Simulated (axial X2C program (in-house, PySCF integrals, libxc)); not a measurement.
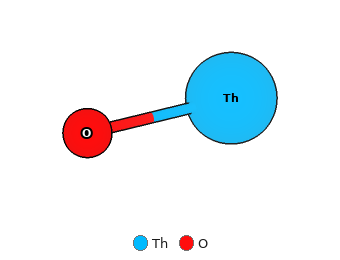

**Figure 1.** The molecule at the reference distance of 1.824 Å.

# Run report: ThO, relativistic diatomic calculation

System: ThO, single determinant with Ω = 1 (not the lowest found). The distance is the PBE0 minimum at charge 0.
Method: expectation values, HF and Kohn-Sham, two-component X2C with atomic mean-field Coulomb and Gaunt terms, Th dyall-cv3z, O dyall-av3z (cores contracted) (axial X2C program (in-house, PySCF integrals, libxc)).

### Input file
```
{"zs": [90, 8], "q": 0, "bas": ["dyall-cv3z", "dyall-av3z"], "r0": 2.0, "levels": ["PBE0", "HF", "PBE", "LDA", "PBE50"], "nst": 2}
```

The line is the task of a batch: nuclear charges, charge, bases, the levels to run, a first guess of the distance and further settings. This report covers the levels named above. The log is that of the reference distance, started from orbitals converged before.

Launched within a batch (the task file carries these settings):
```bash
python <driver script> task.json out
```

### Log
```
two-component X2C + atomic mean field  PBE0
basis functions 281  fitting functions 1224  grid points 5077
iter        total energy     max residual
   1     -26554.844780690     1.74e-06
   2     -26554.844780690     2.03e-06
converged
one-electron -36451.19362599  Coulomb 10190.70716963  exact exchange -116.86866236  xc functional -358.15770889  nuclear repulsion 208.88574115  atomic mean-field constant -28.21769424
```

### Expectation values by level of theory

| quantity | PBE0 | HF | PBE | LDA | PBE50 |
| --- | --- | --- | --- | --- | --- |
| effective field for an electron dipole moment (GV/cm) | 70.5 | 98.8 | 62.1 | 65.2 | 79.1 |
| field gradient at the first nucleus (a.u.) | −1.13 | −0.657 | −1.44 | −1.44 | −0.914 |
| field gradient at the second nucleus (a.u.) | −0.431 | −0.496 | −0.400 | −0.429 | −0.457 |
| A∥/gI, first nucleus (MHz) | −7690 | −6970 | −7390 | −7680 | −7900 |
| A∥/gI, second nucleus (MHz) | −7.24 | 1.76 | −8.29 | −10.8 | −6.15 |

Each column comes from one determinant with 2 or more unpaired spinors, which can mix states, in a basis with contracted cores. The levels disagree widely: A∥/gI at the second nucleus runs from −10.8 to 1.76 MHz and the field gradient at the first nucleus runs from −1.44 to −0.657 a.u. They may not all have settled in the same state, and these values aren't reliable properties of the molecule.

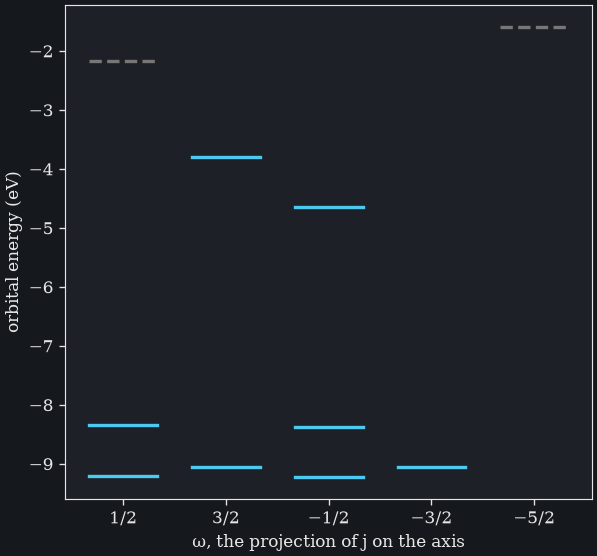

**Figure 2.** Orbital energies (PBE0) near the frontier at 1.82 Å, filled (solid) and empty (dashed). The highest filled spinor (3/2; 93 % Th d, 5 % Th f) lies at −3.79 eV, the lowest empty one (1/2; 72 % Th s, 11 % Th p) at −2.17 eV.

### Results in brief

- outcome: converged; the levels of theory disagree widely
- hardware: 1 thread of Arm Neoverse V2, 128 GiB of memory available, shared host
- wall time: 6.7 s
- peak memory: 0.54 GiB
